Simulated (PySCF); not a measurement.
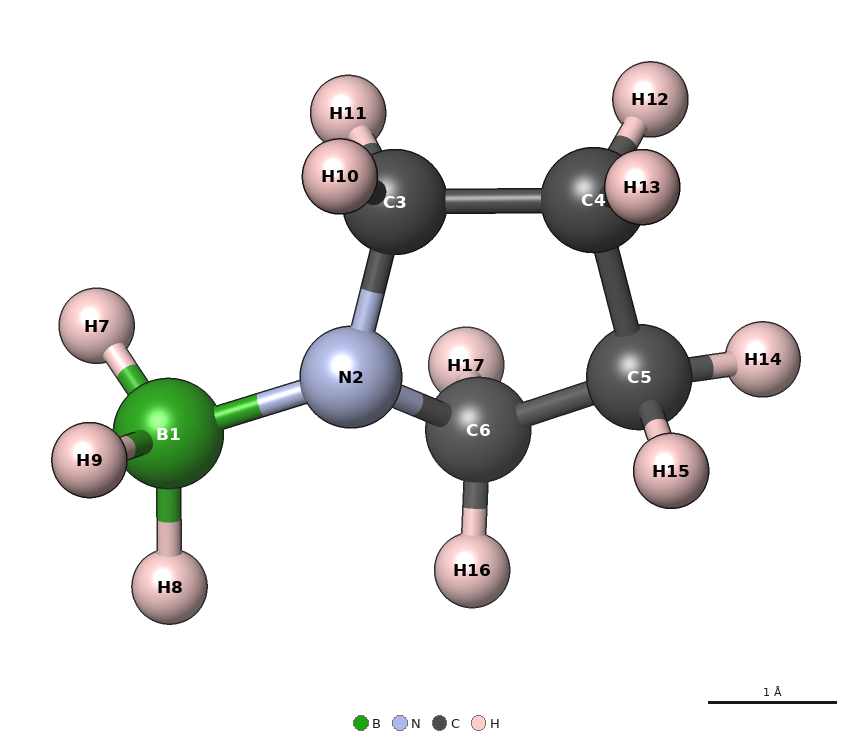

Charge −1, singlet. Geometry: a frame of a GFN2-xTB molecular-dynamics simulation, not a minimum.

Give the bond lengths. Leave out bonds to hydrogen.

```tsv
bond	length (Å)	order
B1–N2	1.550	single
N2–C3	1.431	single
N2–C6	1.446	single
C3–C4	1.562	single
C4–C5	1.562	single
C5–C6	1.474	single
```

Timing: the PBE0/pcSseg-1 NMR shielding run behind this (17 atoms in its input) needed 47 s on one thread (processor not recorded).
